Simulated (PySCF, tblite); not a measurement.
# C₄H₂ClN₂Se radical: geometry, infrared bands and EPR parameters

What infrared bands and EPR parameters should C₄H₂ClN₂Se radical (`[H]/[C]=N/c1n[se]cc1Cl`) show?

Computed with tblite 0.8.0 and PySCF 2.14.0, with density-fitted response routines of our own, on a single molecule in the gas phase. Atoms count from 0, in the outputs and in this text.

## (1) The starting structure

10 atoms, charge 0, multiplicity 2; geometry from: force field or distance geometry start.

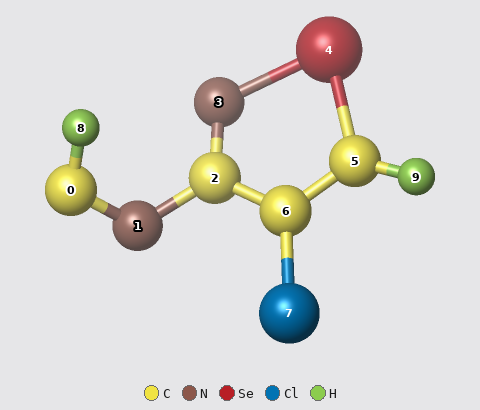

As it starts; carbon yellow, nitrogen brown, selenium red, chlorine blue, hydrogen green, atoms numbered.

## (2) Optimising the geometry with GFN2-xTB

What the job is given:

```
{"job": {"kind": "relax", "xc": "GFN2-xTB", "basis": "xTB"}, "charge": 0, "multiplicity": 2}
C      2.707000     0.238900    -0.052100
N      1.640400     0.562000    -0.738600
C      0.397700    -0.094000    -0.362400
N      0.309800    -1.399900    -0.306300
Se    -1.454800    -2.070300     0.210600
C     -1.840400    -0.090700     0.233300
C     -0.722300     0.626400    -0.094200
Cl    -0.758500     2.410400    -0.138400
H      2.545100    -0.490300     0.735800
H     -2.815000     0.312000     0.489900
```

The run is started by

```bash
OMP_NUM_THREADS=1 python probes_run.py task.json out
```

The driver reads the jobs from task.json and runs them one after another.

The program printed:

```text
step      E/eV     max force
  0    -625.22548    5.552
  1    -625.75062    6.090
  2    -626.10472    2.230
  3    -626.30625    1.283
  4    -626.37674    0.781
  5    -626.40040    0.711
  6    -626.44488    0.952
  7    -626.47114    0.954
  8    -626.51457    0.587
  9    -626.53966    0.392
 10    -626.55881    0.438
 11    -626.57489    0.496
 12    -626.59644    0.442
 13    -626.61941    0.408
 14    -626.64078    0.427
 15    -626.66230    0.477
 16    -626.68973    0.532
 17    -626.71845    0.564
 18    -626.74086    0.461
 19    -626.75117    1.027
 20    -626.77166    0.701
 21    -626.78694    0.500
 22    -626.81054    0.329
 23    -626.83598    0.431
 24    -626.86346    1.259
 25    -626.90659    0.784
 26    -626.97025    0.803
 27    -626.90732    2.523
 28    -626.99513    2.131
 29    -627.02320    0.804
 30    -627.03892    0.378
 31    -627.04913    0.270
 32    -627.05442    0.190
 33    -627.05843    0.182
 34    -627.06129    0.209
 35    -627.06430    0.268
 36    -627.06617    0.251
 37    -627.06782    0.175
 38    -627.06896    0.115
 39    -627.06959    0.071
 40    -627.06985    0.055
 41    -627.07002    0.054
 42    -627.07023    0.039
 43    -627.07051    0.035
 44    -627.07065    0.029
 45    -627.07071    0.023
 46    -627.07077    0.023
 47    -627.07084    0.026
 48    -627.07091    0.025
 49    -627.07096    0.018
 50    -627.07099    0.017
 51    -627.07102    0.016
 52    -627.07105    0.020
 53    -627.07109    0.023
 54    -627.07114    0.025
 55    -627.07119    0.025
 56    -627.07126    0.033
 57    -627.07134    0.033
 58    -627.07139    0.020
 59    -627.07141    0.010
```

The steps of the relaxation: (not every step is listed)

| step | energy from step 0 (eV) | largest force (eV/Å) |
| --- | --- | --- |
| 0 | 0.0000 | 5.5523 |
| 1 | -0.5251 | 6.0901 |
| 2 | -0.8792 | 2.2301 |
| 3 | -1.0808 | 1.2825 |
| 4 | -1.1513 | 0.7813 |
| 5 | -1.1749 | 0.7112 |
| 6 | -1.2194 | 0.9523 |
| 7 | -1.2457 | 0.9538 |
| 8 | -1.2891 | 0.5872 |
| 12 | -1.3710 | 0.4419 |
| 16 | -1.4643 | 0.5321 |
| 20 | -1.5462 | 0.7014 |
| 24 | -1.6380 | 1.2591 |
| 28 | -1.7697 | 2.1309 |
| 32 | -1.8289 | 0.1896 |
| 36 | -1.8407 | 0.2507 |
| 40 | -1.8444 | 0.0555 |
| 44 | -1.8452 | 0.0286 |
| 48 | -1.8454 | 0.0247 |
| 52 | -1.8456 | 0.0197 |
| 54 | -1.8457 | 0.0245 |
| 55 | -1.8457 | 0.0245 |
| 56 | -1.8458 | 0.0328 |
| 57 | -1.8459 | 0.0335 |
| 58 | -1.8459 | 0.0201 |
| 59 | -1.8459 | 0.0100 |

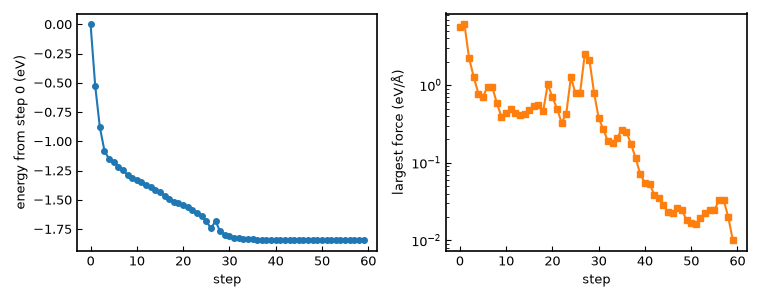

Energy and largest force along the relaxation.

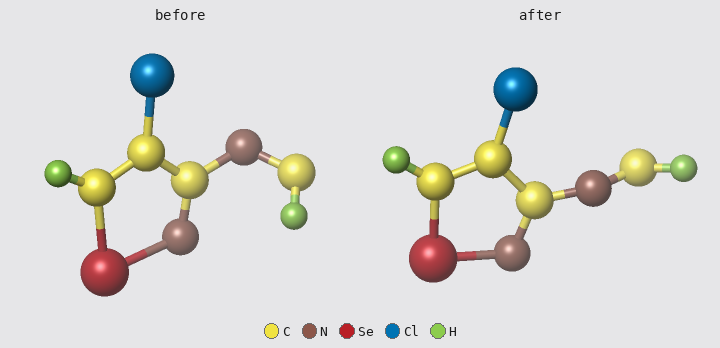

The geometry before (left) and after (right).

Close pairs (by a distance rule), those that changed most:

| bond | before (Å) | after (Å) | change (Å) |
| --- | --- | --- | --- |
| N3–Se4 | 1.957 | 1.774 | -0.183 |
| Se4–C5 | 2.017 | 1.856 | -0.161 |
| N1–C2 | 1.455 | 1.314 | -0.141 |
| C0–N1 | 1.309 | 1.207 | -0.102 |
| C2–C6 | 1.358 | 1.445 | +0.086 |
| C6–Cl7 | 1.785 | 1.716 | -0.069 |
| C2–N3 | 1.310 | 1.331 | +0.021 |
| C5–C6 | 1.368 | 1.355 | -0.014 |

The next job starts from the end point, and lists it.

## (3) Vibrational analysis with GFN2-xTB

What the job is given:

```
{"job": {"kind": "ir", "xc": "GFN2-xTB", "basis": "xTB"}, "charge": 0, "multiplicity": 2}
C      2.645417     0.282014    -0.326239
N      1.566409    -0.072758     0.082028
C      0.305691    -0.420085    -0.042845
N     -0.055013    -1.698124    -0.135569
Se    -1.822161    -1.855016    -0.141712
C     -1.991719    -0.012252     0.002387
C     -0.760563     0.550952     0.046039
Cl    -0.447508     2.233413     0.171224
H      3.505711     0.503484     0.280316
H     -2.937381     0.493026     0.041844
```

The program printed:

```text
mode    cm-1     km/mol
  1      97.2      0.87
  2     131.0      7.89
  3     182.5      0.22
  4     219.5      0.38
  5     278.9      0.57
  6     328.5      0.74
  7     375.5      0.68
  8     393.0      7.81
  9     480.5     15.63
 10     590.3      6.58
 11     630.0      2.41
 12     663.5     14.22
 13     716.7     28.17
 14     732.5     17.98
 15     766.0     63.22
 16     876.1    466.26
 17     976.6     32.44
 18    1115.5      6.79
 19    1292.1      6.53
 20    1362.7     24.13
 21    1478.6      0.86
 22    2023.1    248.24
 23    3040.3     45.08
 24    3142.4      4.34
```

Which atoms move in the most intense modes:

| cm⁻¹ | km/mol | atoms |
| --- | --- | --- |
| 717 | 28.2 | C5 65 %, H9 11 % |
| 732 | 18.0 | H9 82 %, C5 13 % |
| 766 | 63.2 | N3 66 % |
| 876 | 466.3 | H8 77 %, C0 15 % |
| 977 | 32.4 | H9 39 %, C6 37 % |
| 1363 | 24.1 | C2 68 %, N3 17 % |
| 2023 | 248.2 | N1 59 %, C0 34 % |
| 3040 | 45.1 | H8 91 % |

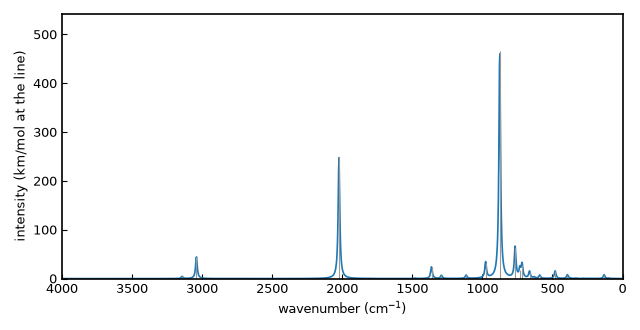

The infrared spectrum from these modes, unscaled. Lines are broadened to a width of 14 cm⁻¹ (Lorentzian).

## (4) g tensor and hyperfine couplings: B3LYP/def2-TZVP-core+pcH-1

Same as in step 3 but for these lines:

```diff
@@ -1,2 +1,2 @@
-{"job": {"kind": "ir", "xc": "GFN2-xTB", "basis": "xTB"}, "charge": 0, "multiplicity": 2}
+{"job": {"kind": "epr", "basis": "pcH-1"}, "charge": 0, "multiplicity": 2}
 C      2.645417     0.282014    -0.326239
```

Level: UKS B3LYP, def2-TZVP-core on Se, pcH-1 on C Cl H N, non-relativistic, mean-field spin-orbit, GIAO.

The program printed:

```text
UKS, coarse grid
  cycle   1  E = -3124.74761228  |g| = 1.50e+00
  cycle   2  E = -3124.63436633  |g| = 8.63e-01
  cycle   3  E = -3124.61529118  |g| = 7.50e-01
  cycle   4  E = -3124.81276190  |g| = 2.10e-01
  cycle   5  E = -3124.82770022  |g| = 6.64e-02
  cycle   6  E = -3124.82982047  |g| = 2.50e-02
  cycle   7  E = -3124.83009839  |g| = 8.72e-03
  cycle   8  E = -3124.83013522  |g| = 3.06e-03
  cycle   9  E = -3124.83014088  |g| = 1.98e-03
  cycle  10  E = -3124.83014706  |g| = 7.54e-04
UKS, final grid
  cycle   1  E = -3124.83015811  |g| = 9.61e-04
  cycle   2  E = -3124.83015684  |g| = 1.94e-03
  cycle   3  E = -3124.83015881  |g| = 3.09e-04
  cycle   4  E = -3124.83015888  |g| = 1.64e-04
  cycle   5  E = -3124.83015894  |g| = 1.17e-04
  cycle   6  E = -3124.83015896  |g| = 4.21e-05
  cycle   7  E = -3124.83015896  |g| = 2.01e-05
E = -3124.83015896 Eh   <S^2> = 0.7622 (exact 0.7500)
g shifts (ppm)      1          2          3
  rmc          -196       -196       -196
  gc             38         -3         11
  oz_so       -6260       -343       7799
  total       -6417       -543       7615
hyperfine (MHz)  atom isotope    a_iso     a_fc   dipolar eigenvalues
    0   13C     245.92     246.49    -47.66    -42.07     89.74
    1   14N       1.88       2.06    -15.12    -11.34     26.46
    2   13C      -3.82      -3.83    -13.81      3.27     10.54
    3   14N       9.08       8.57    -10.30     -9.69     20.00
    4  77Se     -10.30      -3.77    -46.66    -33.94     80.61
    5   13C      -6.67      -6.77     -7.25      3.24      4.01
    6   13C       3.93       3.82     -3.13     -2.70      5.83
    7  35Cl       0.21       0.25     -1.06     -0.20      1.27
    8    1H     199.69     199.78    -17.20     -6.43     23.64
    9    1H       2.44       2.43     -0.87     -0.54      1.41
```

Wall time 6.2 min (1 thread of AMD EPYC, shared host); peak memory 1.3 GiB.

Principal g values 1.99590, 2.00178, 2.00993; g(iso) = 2.00254, against 2.00232 for a free electron.

Hyperfine couplings, nucleus by nucleus at this fixed geometry (no averaging over rotations):

| nuclei | isotope | a(iso) (MHz) | a(iso) (G, at g = 2.0023) | largest dipolar term (MHz) |
| --- | --- | --- | --- | --- |
| C0 | 13C | 245.9 | 87.8 | 89.7 |
| H8 | 1H | 199.7 | 71.3 | 23.6 |
| Se4 | 77Se | -10.3 | -3.7 | 80.6 |
| N3 | 14N | 9.1 | 3.2 | 20.0 |
| C5 | 13C | -6.7 | -2.4 | -7.2 |
| C6 | 13C | 3.9 | 1.4 | 5.8 |
| C2 | 13C | -3.8 | -1.4 | -13.8 |
| H9 | 1H | 2.4 | 0.9 | 1.4 |
| N1 | 14N | 1.9 | 0.7 | 26.5 |
| Cl7 | 35Cl | 0.2 | 0.1 | 1.3 |

Mulliken spin populations:

| atom | value (e) |
| --- | --- |
| C0 | 0.57 |
| N1 | 0.16 |
| C2 | -0.07 |
| N3 | 0.20 |
| Se4 | 0.08 |
| C5 | -0.05 |
| C6 | 0.04 |
| Cl7 | 0.00 |
| H8 | 0.07 |
| H9 | 0.00 |

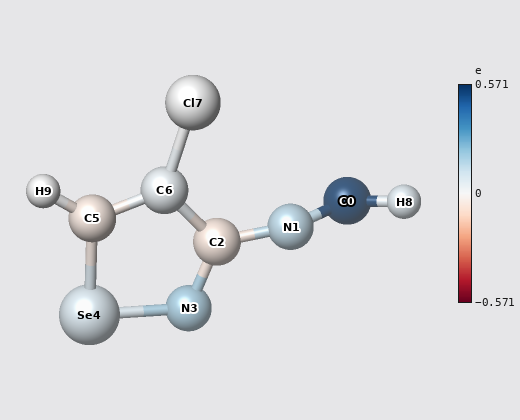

Mulliken spin populations, as colours on the atoms.

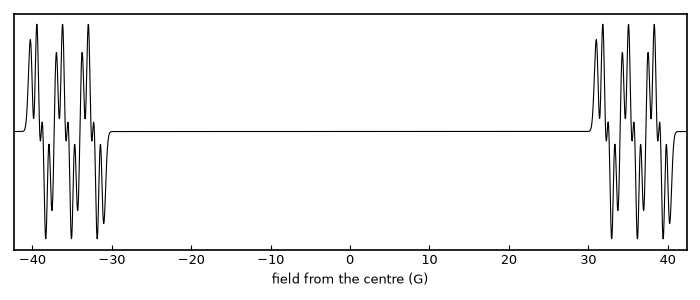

First-order isotropic spectrum (first derivative, main isotopes with spin only, couplings over 0.8 MHz, Gaussian width 0.3 G; couplings of the frozen geometry, rotation of groups not averaged beyond the rows shown).

Orbitals, density, ELF and potential are computed afterwards from the orbital file.

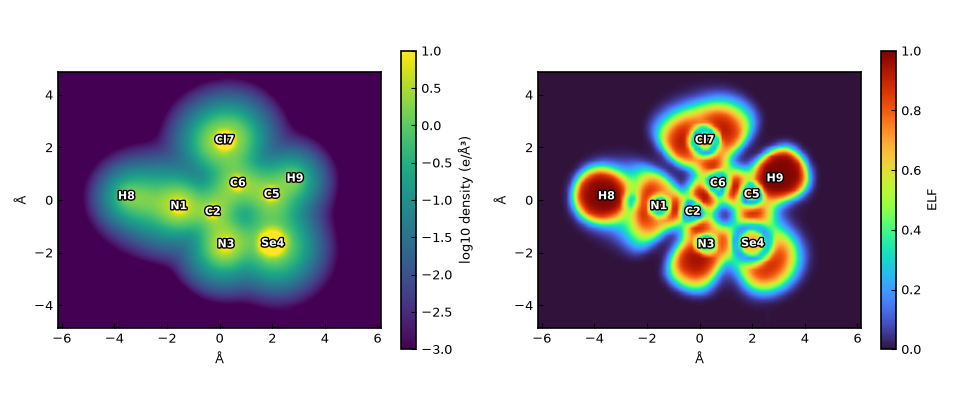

Density (left) and ELF (right) in a plane through or near 9 of the atoms.

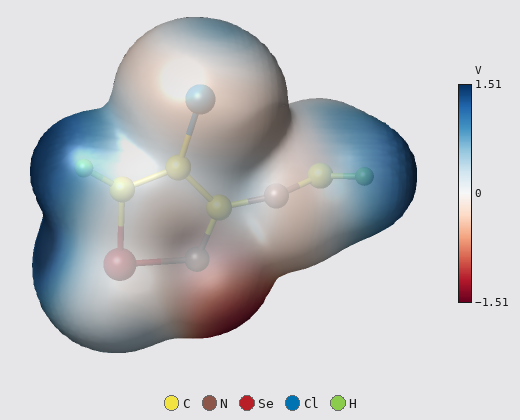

The potential that a unit positive charge feels on the 0.002 e/bohr³ surface, from -1.48 V near N3 to 1.51 V near H9.

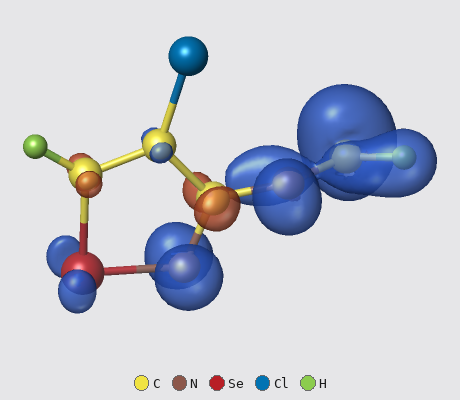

Spin density at ±0.03 e/Å³ (alpha excess blue, beta excess red).

## (5) Outcome

| quantity | value |
| --- | --- |
| strongest single infrared mode (GFN2-xTB) | 876 cm⁻¹, 466 km/mol |
| zero-point energy (GFN2-xTB) | 31.3 kcal/mol |
| g(iso) (B3LYP) | 2.00254 |
| ⟨S²⟩ | 0.762 (exact 0.75) |
| largest a(iso) | 13C on C0, 245.9 MHz |
| surface potential, least and greatest | -1.48 V and 1.51 V |

What this shows: Relaxing lowered the energy by 1.846 eV in 59 steps; the close pair that moved most is N3–Se4, from 1.957 to 1.774 Å. All 24 modes are real, so the xTB geometry is a minimum. The strongest single mode, at 876 cm⁻¹, moves mainly H8. GFN2-xTB is a fitted tight-binding method: band positions and strengths are rough. Its intensities can rank the bands wrongly. C0 carries the largest spin population, 0.57 e. The isotropic g lies 0.2 ppt above the free-electron value. The hyperfine terms hold no scalar relativity, which the heavier nuclei need.
